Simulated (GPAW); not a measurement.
**Run report: Si₂, property calculation**

System: Si₂ (disilicon), multiplicity 3.
Method: LDA (PW92)/real-space grid, UKS, scalar-relativistic datasets (GPAW 26.7.0).

The geometry comes from this level: GFN2-xTB.

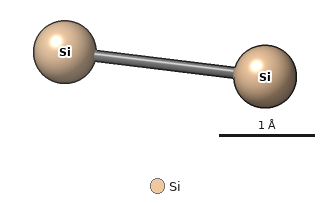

Fig. 1: The structure (ball-and-stick view, seen at a tilt).

## The input (calc.py)
```python
import numpy as np
from ase import Atoms
from ase.units import Debye
from gpaw import GPAW

# Atomic positions
atoms = Atoms(['Si', 'Si'],
    positions=[[  0.000000,   0.000000,   0.000000],
               [  0.000000,   0.000000,   2.174210]])
atoms.center(vacuum=4.5)
atoms.set_initial_magnetic_moments([1.0, 1.0])

# Calculator
dft = GPAW(mode='fd',
           occupations={'name': 'fermi-dirac', 'width': 0.02, 'fixmagmom': True},
           h=0.2,
           xc='LDA',
           maxiter=100,
           symmetry='off',
           txt='-')
atoms.calc = dft

energy = atoms.get_potential_energy()
print(f'Energy                  {energy:.5f} eV')
forces = atoms.get_forces()
print('Forces (eV/Ang)')
for symbol, f in zip(atoms.symbols, forces):
    print(f'{symbol:2} {f[0]:9.4f} {f[1]:9.4f} {f[2]:9.4f}')
dipole = atoms.get_dipole_moment() / Debye
print(f'Dipole                  {np.linalg.norm(dipole):.3f} D')
```

Command:
```bash
python3 calc.py
```

## The program's output
```
__  _  _
 | _ |_)|_||  |
 |__||  | ||/\| - 26.7.0

units:  Angstrom and eV
cores:  1
OpenMP: False

Versions:
  Python: 3.12.14
  ASE:    3.29.0
  Numpy:  2.5.5
  Scipy:  1.18.1
  Libxc:  7.0.0

Input parameters:
  mode=FD(),
  h=0.2,
  maxiter=100,
  occupations=Occupations(name='fermi-dirac', width=0.02, fixmagmom=True),
  symmetry=Symmetry(point_group=False, time_reversal=False),
  xc=XC(name='LDA')

Diagonalizing LCAO Hamiltonian
Converting LCAO to fd mode
       .---------------------.
      /|                     |
     / |                     |
    /  |                     |
   /   |                     |
  /    |                     |
 *     |                     |
 |     |                     |
 |     |                     |
 |     |       Si            |
 |     |                     |
 |     |       Si            |
 |     |                     |
 |     |                     |
 |     .---------------------.
 |    /                     /
 |   /                     /
 |  /                     /
 | /                     /
 |/                     /
 *---------------------*

Atoms  # Å, Bohr magnetons
|   | symbol |        x |        y |        z |    initial magnetic moments |
|---|--------|----------|----------|----------|-----------------------------|
| 0 |     Si | 4.500000 | 4.500000 | 4.500000 | ( 0.0000,  0.0000,  1.0000) |
| 1 |     Si | 4.500000 | 4.500000 | 6.674210 | ( 0.0000,  0.0000,  1.0000) |

Unit cell  # Å
| periodic |        x |        y |         z |   lengths |    angles |
|----------|----------|----------|-----------|-----------|-----------|
|       no | 9.000000 | 0.000000 |  0.000000 |  9.000000 | 90.000000 |
|       no | 0.000000 | 9.000000 |  0.000000 |  9.000000 | 90.000000 |
|       no | 0.000000 | 0.000000 | 11.174210 | 11.174210 | 90.000000 |

Number of symmetries: 1
Symmetry operations  # r_c * U_cc + t_c -> r_c
|   | kind |            matrix            |
|---|------|------------------------------|
| 0 |  E   |  1, 0, 0,  0, 1, 0,  0, 0, 1 |

BZ-sampling:
  Number of BZ points: 1
  Number of IBZ points: 1

  Monkhorst-Pack size: [1, 1, 1]
  Monkhorst-Pack shift: [0, 0, 0]

K-points  # in reciprocal-cell coordinates
|   |                                coordinates |     weight |
|---|--------------------------------------------|------------|
| 0 | (  0.00000000,   0.00000000,   0.00000000) | 1.00000000 |

Uniform wave function grid shape: (np.int64(43), np.int64(43), np.int64(55))
Spin-components: 2 (collinear spins)
Bands:           8
Projectors:      10
Spin-degeneracy: 1
Datatype:        float64

  Storage: CPU
  Wave functions: 13_016_960 bytes (13_016_960 per core)

Parallelization:
  kpt:    1
  domain: 1
  band:   1

Density:
  Valence electrons: 8.0
  Components: 2
  Grid points: [44 44 56]
  Charge: 0.0  # |e|

Potential:
  Grid points: [44 44 56]

species:
  Si:
    name:    Silicon
    Z:       14.0
    valence: 4
    core:    10
    charge:  0.0  # [|e|]
    file:    Si.LDA.gz
    compensation charges:
      type: gauss
      rc: 0.33  # [Å]
      lmax: 2
    cutoffs:
      filter: 1.86  # [Å]
      core: 2.06  # [Å]
    projectors
    | kind |    occ | energy [eV] | rcut [Å] |
    |------|--------|-------------|----------|
    |   3s |  2.000 |     -10.878 |    1.058 |
    |   3p |  2.000 |      -4.162 |    1.058 |
    |    s |        |      16.334 |    1.058 |
    |    p |        |      23.049 |    1.058 |
    |    d |        |       0.000 |    1.058 |

    Using partial waves for Si as LCAO basis

Reference energy: -15717.426366  # eV

eigensolver:
  PPCG
  Converge bands: occupied
  niter=2

density mixing:
  MSR1-Mixer
  Pratt-step length: 0.05
  Maximum mixing coefficient: 0.75
  Old densities: 10
  SVD Regularization: 0.005
  Good broyden scale: 1.0
  Trust region scale: 1.0
  Backstep threshold: 4.0
  History deletion threshold: 6.0
  Fourier metric: weight=20.0, sigma=0.015

occupation numbers:
  Fixed magnetic moment: 2.000
  Fermi-Dirac:
    width: 0.0200  # eV

FastPoissonSolver using
    Stencil: 6*3+1=19 point O(h^6) finite-difference Laplacian
    FFT axes: []
    FST axes: [np.int64(0), np.int64(1), np.int64(2)]

xc functional:
  name: None
interpolation: tri-quintic # 5. degree polynomial

Initialization done in: 3.469 s

convergence criteria:
- Maximum [total energy] change in last 3 cyles: 0.0005 eV / valence electron
- Maximum integral of absolute [dens]ity change: 0.0001 electrons / valence electron
- Maximum integral of absolute [eigenst]ate change: 4e-08 eV^2 / valence electron
maximum number of iterations: 100

SCF iterations
|iter     |     time |      energy | eigst |  dens |  magmom |
|---------|----------|-------------|-------|-------|---------|
|iter:   1| 00:00:04 |   -5.539679 | +0.68 |       |  +1.9832|
|iter:   2| 00:00:07 |   -5.536509 | -0.18 | -0.80 |  +1.9840|
|iter:   3| 00:00:09 |   -5.250934 | +0.10 | -0.85 |  +1.9959|
|iter:   4| 00:00:11 |   -5.267074 | -0.92 | -1.27 |  +1.9980|
|iter:   5| 00:00:13 |   -5.273057 | -1.36 | -1.19 |  +1.9987|
|iter:   6| 00:00:15 |   -5.279542 | -1.84 | -1.67 |  +1.9997|
|iter:   7| 00:00:17 |   -5.282023 | -1.85 | -1.32 |  +1.9999|
|iter:   8| 00:00:19 |   -5.284079 | -1.85 | -1.46 |  +2.0000|
|iter:   9| 00:00:21 |   -5.285836c| -2.00 | -1.60 |  +2.0002|
|iter:  10| 00:00:23 |   -5.286706c| -2.18 | -2.08 |  +2.0000|
|iter:  11| 00:00:26 |   -5.287179c| -2.79 | -2.56 |  +2.0000|
|iter:  12| 00:00:29 |   -5.287080c| -3.14 | -2.44 |  +2.0000|
|iter:  13| 00:00:32 |   -5.287137c| -4.72 | -3.36 |  +2.0000|
|iter:  14| 00:00:34 |   -5.287096c| -4.69 | -3.40 |  +2.0000|
|iter:  15| 00:00:36 |   -5.287105c| -5.52 | -3.46 |  +2.0000|
|iter:  16| 00:00:39 |   -5.287112c| -6.19 | -3.91 |  +2.0000|
|iter:  17| 00:00:40 |   -5.287113c| -7.02 | -4.90c|  +2.0000|
|iter:  18| 00:00:42 |   -5.287114c| -7.74c| -4.91c|  +2.0000|

Converged in 18 steps
SCF loop duration: 38.836 s (2.158 s/step)
Energy contributions relative to reference atoms: (reference = -15717.426366)

Energy contributions:
  Kinetic:           7.201175
  Coulomb:          -7.235991
  Zero:             -0.004426
  External:          0.000000
  Xc:               -5.231472
  Entropy:          -0.032800
  Spinorbit:         0.000000
  ----------------------------
  Free energy:      -5.303514
  Extrapolated:     -5.287114

dipole moment: (-0.000000, -0.000000, -0.000000)  # |e|*Ang

Total magnetic moment: (0.000000, 0.000000, 2.000000)

Local magnetic moments
|        x |        y |        z |
|----------|----------|----------|
| 0.000000 | 0.000000 | 0.341058 |  # Si   0
| 0.000000 | 0.000000 | 0.341058 |  # Si   1

Fermi levels: -4.113, -4.984
Eigenvalues  # (at kpt = [0.000, 0.000, 0.000])
| band index |      eig [eV] | occ [0-1] |      eig [eV] | occ [0-1] |
|------------|---------------|-----------|---------------|-----------|
|          0 |       -13.491 |     1.000 |       -12.586 |     1.000 |
|          1 |        -9.508 |     1.000 |        -8.695 |     1.000 |
|          2 |        -5.892 |     1.000 |        -4.981 |     0.464 |
|          3 |        -5.669 |     1.000 |        -4.981 |     0.464 |
|          4 |        -5.669 |     1.000 |        -4.933 |     0.072 |
|          5 |        -2.862 |     0.000 |        -2.234 |     0.000 |
|          6 |        -2.862 |     0.000 |        -2.234 |     0.000 |
|          7 |         0.016 |     0.000 |         0.498 |     0.000 |

Gap: 2.071 eV
Transition (v -> c):
  (s=1, k=0, n=4, [0.00, 0.00, 0.00]) -> (s=0, k=0, n=5, [0.00, 0.00, 0.00])
No difference between direct/indirect transitions
vacuum-level: 0.000  # V
Energy                  -5.28711 eV

Forces  # eV/Ang
|        x |        y |        z |
|----------|----------|----------|
| -0.00000 | -0.00000 |  0.25561 |  # Si   0
| -0.00000 | -0.00000 | -0.25561 |  # Si   1

Force computation time: 0.126  # s
Forces (eV/Ang)
Si   -0.0000   -0.0000    0.2556
Si   -0.0000   -0.0000   -0.2556
Dipole                  0.000 D
```

## Key numbers

| quantity | value |
| --- | --- |
| outcome | converged |
| energy relative to the program's reference atoms | −5.2871 eV |
| largest force | 0.256 eV/Å |
| dipole moment | 0.00 D |
| hardware | 1 thread of AMD EPYC (Zen 3), 189 GiB of memory available, shared host |
| wall time | 46 s |
| peak memory | 0.36 GiB |

## Remarks

Further notes kept with the run: fractional occupations.
